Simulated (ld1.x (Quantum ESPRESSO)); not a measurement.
# Pseudopotential generation for Cr: PAW, PBE

Aim: build the potential from the settings below, then test how well it stands in for the atom: other configurations, scattering, ghost states and the plane-wave cutoff that it needs.

The numbers are computed with ld1.x (Quantum ESPRESSO) 7.5 (PBE, scalar-relativistic, spin-unpolarised reference atom).

## Step 1: Settings

The settings as typed:

```json
{"element": "chromium (Cr, Z = 24)", "type": "PAW", "frozen core": "[Ne]", "valence charge": "14", "reference configuration": "3s2 3p6 3d5 4s0.75 4p0.25", "partial waves": "3s (bound): rcut 1.50, rcutus 1.70 bohr; 4s (bound): rcut 1.50, rcutus 1.70 bohr; 3p (bound): rcut 1.35, rcutus 1.45 bohr; 4p (bound): rcut 1.35, rcutus 1.45 bohr; 3d (bound): rcut 1.20, rcutus 1.30 bohr; 3d channel at 3.55 Ry: rcut 1.20, rcutus 1.30 bohr", "local potential": "all-electron potential smoothed inside 1.55 bohr (lloc = -1)", "core correction": "Bessel-smoothed model core inside 0.60 bohr", "augmentation charge": "PSQ, inside the norm-conserving radii"}
```

The nodes and maxima of the atom's own shells, from an earlier all-electron run, set the scale for the radii.

All-electron outer shells of the reference configuration (PBE, scalar-relativistic, ld1.x):

| shell | level (eV) | outermost node (bohr) | outermost maximum (bohr) |
| --- | --- | --- | --- |
| 2s | -667.49 | 0.09 | 0.24 |
| 2p | -561.04 | – | 0.20 |
| 3s | -74.36 | 0.36 | 0.78 |
| 3p | -45.82 | 0.33 | 0.80 |
| 4s | -4.27 | 1.12 | 2.74 |
| 3d | -3.28 | – | 0.84 |
| 4p | -1.20 | 1.25 | 3.89 |

## Step 2: Generation

Cr.in

```
 &input
   title='Cr', zed=24., rel=1, dft='PBE', iswitch=3,
   config='[Ar] 3d5 4s0.75 4p0.25',
   nld=3, rlderiv=1.85, eminld=-7.0, emaxld=5.0, deld=0.02
 /
 &inputp
   pseudotype=3, lpaw=.true., tm=.true., lloc=-1, rcloc=1.55,
   nlcc=.true., new_core_ps=.true., rcore=0.60,
   which_augfun='PSQ', rmatch_augfun_nc=.true.,
   file_pseudopw='Cr.UPF', file_wfcaegen='ae.wfc', file_wfcncgen='nc.wfc', file_beta='beta', file_chi='chi', file_wfcusgen='us.wfc'
 /
6
3S  1  0   2.00   0.00  1.50  1.70  0.0
4S  2  0   0.75   0.00  1.50  1.70  0.0
3P  2  1   6.00   0.00  1.35  1.45  0.0
4P  3  1   0.25   0.00  1.35  1.45  0.0
3D  3  2   5.00   0.00  1.20  1.30  0.0
3D  3  2   0.00   3.55  1.20  1.30  0.0
 &test
   configts(1)='3s2 3p6 3d5 4s0.75 4p0.25'
 /
```

Run with:

```console
ld1.x < Cr.in > Cr.out
```

What the program wrote to Cr.out (without the banner and most projector matrices):

```text
     Program LD1 v.7.5
     --------------------------- All-electron run ----------------------------

     Cr
     scalar relativistic calculation

     atomic number is 24.00
     dft =PBE   lsd =0 sic =0 latt =0  beta=0.20 tr2=1.0E-14
     Exchange-correlation= PBE
                           (   1   4   3   4   0   0   0)
     mesh =1183 r(mesh) =  99.18097 a.u. xmin = -7.00 dx = 0.01250
     1 Ry =  13.60569312 eV, c = 137.03599908

     n l     nl                  e(Ry)          e(Ha)          e(eV)
     1 0     1S 1( 2.00)      -432.2705      -216.1352     -5881.3391
     2 0     2S 1( 2.00)       -49.0593       -24.5297      -667.4861
     2 1     2P 1( 6.00)       -41.2358       -20.6179      -561.0413
     3 0     3S 1( 2.00)        -5.4655        -2.7327       -74.3619
     3 1     3P 1( 6.00)        -3.3676        -1.6838       -45.8184
     3 2     3D 1( 5.00)        -0.2408        -0.1204        -3.2769
     4 0     4S 1( 0.75)        -0.3137        -0.1569        -4.2682
     4 1     4P 1( 0.25)        -0.0883        -0.0442        -1.2016

     final scf error:  8.1E-15 reached in  24 iterations

     Etot =   -2101.002558 Ry,   -1050.501279 Ha,  -28585.596058 eV

     Ekin =    2122.269609 Ry,    1061.134804 Ha,   28874.949023 eV
     Encl =   -5013.211491 Ry,   -2506.605745 Ha,  -68208.217100 eV
     Eh   =     887.141621 Ry,     443.570811 Ha,   12070.176656 eV
     Exc  =     -97.202298 Ry,     -48.601149 Ha,   -1322.504637 eV

     normalization and overlap integrals

     s(1S/1S) =  1.000000  <r> =   0.0636  <r2> =    0.0054  r(max) =   0.0417
     s(2S/2S) =  1.000000  <r> =   0.2931  <r2> =    0.1015  r(max) =   0.2428
     s(2P/2P) =  1.000000  <r> =   0.2598  <r2> =    0.0831  r(max) =   0.1988
     s(3S/3S) =  1.000000  <r> =   0.9021  <r2> =    0.9404  r(max) =   0.7764
     s(3P/3P) =  1.000000  <r> =   0.9662  <r2> =    1.1039  r(max) =   0.7961
     s(3D/3D) =  1.000000  <r> =   1.5034  <r2> =    3.2507  r(max) =   0.8369
     s(4S/4S) =  1.000000  <r> =   3.4101  <r2> =   13.5831  r(max) =   2.7441
     s(4P/4P) =  1.000000  <r> =   5.2280  <r2> =   33.0162  r(max) =   3.8940

     ------------------------ End of All-electron run ------------------------

     --------------------- Generating PAW atomic setup --------------------

      Generating local potential from pseudized AE potential:
      Matching radius rcloc =   1.5500

      Local pseudo, rcloc= 1.564 Estimated cut-off energy=    10.15 Ry

      Computing core charge for nlcc:

       r > 0.60 : true rho core
      Core charge pseudized with two Bessel functions
      Integrated core pseudo-charge :   3.30
      Wfc-us  3S rcutus= 1.685  Estimated cut-off energy=    19.57 Ry
      Wfc-us  4S rcutus= 1.685  Estimated cut-off energy=    40.40 Ry
      Wfc-us  3P rcutus= 1.451  Estimated cut-off energy=    39.42 Ry
      Wfc-us  4P rcutus= 1.451  Estimated cut-off energy=    70.75 Ry
      Wfc-us  3D rcutus= 1.313  Estimated cut-off energy=    65.92 Ry
      Wfc-us  3D rcutus= 1.313  Estimated cut-off energy=   111.31 Ry

     Required augmentation: PSQ   radius:    1.700000

     Q pseudized with Bessel functions
     Expected ecutrho=     312.2149 due to l1=  2   l2=  2

     Estimated PAW energy = -247.473718 Ryd

     The PAW screened D coefficients
     0.18347     1.78767     0.00000     0.00000     0.00000     0.00000
     1.78767     0.75592     0.00000     0.00000     0.00000     0.00000
     0.00000     0.00000    -2.24588    -0.26444     0.00000     0.00000
     0.00000     0.00000    -0.26444    -0.09049     0.00000     0.00000
     0.00000     0.00000     0.00000     0.00000    -1.67299    -1.43655
     0.00000     0.00000     0.00000     0.00000    -1.43655    -1.95191

     The PAW descreened D coefficients (US)
     0.97637    -0.28907     0.00000     0.00000     0.00000     0.00000
    -0.28907    -1.31258     0.00000     0.00000     0.00000     0.00000
     0.00000     0.00000    -0.09046    -0.24265     0.00000     0.00000
     0.00000     0.00000    -0.24265    -0.20831     0.00000     0.00000
     0.00000     0.00000     0.00000     0.00000     0.40655     0.09833
     0.00000     0.00000     0.00000     0.00000     0.09833    -0.31215

     ------------------- End of pseudopotential generation -------------------

     [... the all-electron block is printed once more ...]


     Computing logarithmic derivative in   1.85098
     Computing logarithmic derivative in   1.85098
     Computing the partial wave expansion
     R is outside the sphere for l=    0 j= 0.00
     R is outside the sphere for l=    0 j= 0.00
     R is outside the sphere for l=    1 j= 0.00
     R is outside the sphere for l=    1 j= 0.00
     R is outside the sphere for l=    2 j= 0.00
     R is outside the sphere for l=    2 j= 0.00

     ---------------------- Testing the pseudopotential ----------------------

     Cr
     scalar relativistic calculation

     atomic number is 24.00   valence charge is 14.00
     dft = SLA  PW   PBX  PBC   lsd =0 sic =0 latt =0  beta=0.20 tr2=1.0E-14
     mesh =1183 r(mesh) =  99.18097 xmin = -7.00 dx = 0.01250

     n l     nl             e AE (Ry)        e PS (Ry)    De AE-PS (Ry)
     1 0     3S   1( 2.00)       -5.46550       -5.46550        0.00001
     2 1     3P   1( 6.00)       -3.36759       -3.36760        0.00001
     3 2     3D   1( 5.00)       -0.24085       -0.24086        0.00001
     2 0     4S   1( 0.75)       -0.31371       -0.31372        0.00001
     3 1     4P   1( 0.25)       -0.08832       -0.08832        0.00000

     eps = 3.3E-15  iter =  6

     Etot =   -2101.002558 Ry,   -1050.501279 Ha,  -28585.596058 eV
     Etotps =  -247.473720 Ry,    -123.736860 Ha,   -3367.051497 eV

     Ekin =     199.367953 Ry,      99.683976 Ha,    2712.539183 eV
     Encl =    -496.492164 Ry,    -248.246082 Ha,   -6755.120024 eV
     Ehrt =     146.852804 Ry,      73.426402 Ha,    1998.034189 eV
     Ecxc =     -97.202313 Ry,     -48.601157 Ha,   -1322.504845 eV
     (Ecc =     -10.028141 Ry,      -5.014071 Ha,    -136.439816 eV)

     ---------------------- End of pseudopotential test ----------------------
```

Wall time 3.8 s (1 thread of Neoverse-V1, shared host). This counts the later configuration tests of the new file too.

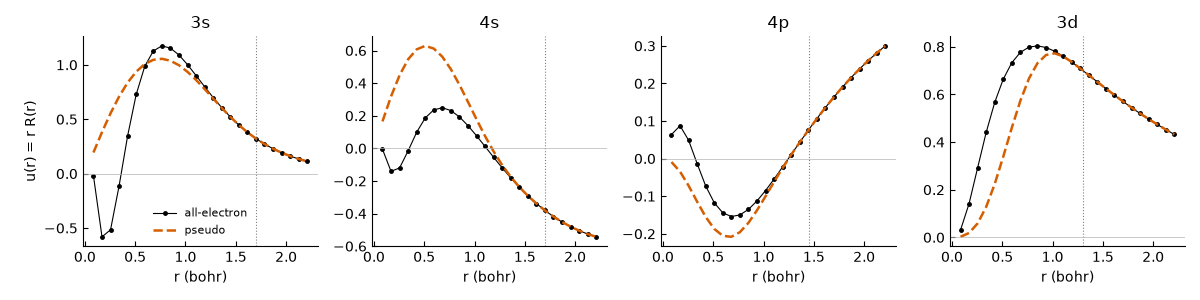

All-electron and pseudo partial waves (3s, 4s, 4p, 3d), with the matching radii dotted. The curves join 26 sampled radii, too few to resolve the innermost nodes.

(Continued in part 2 of 2.)
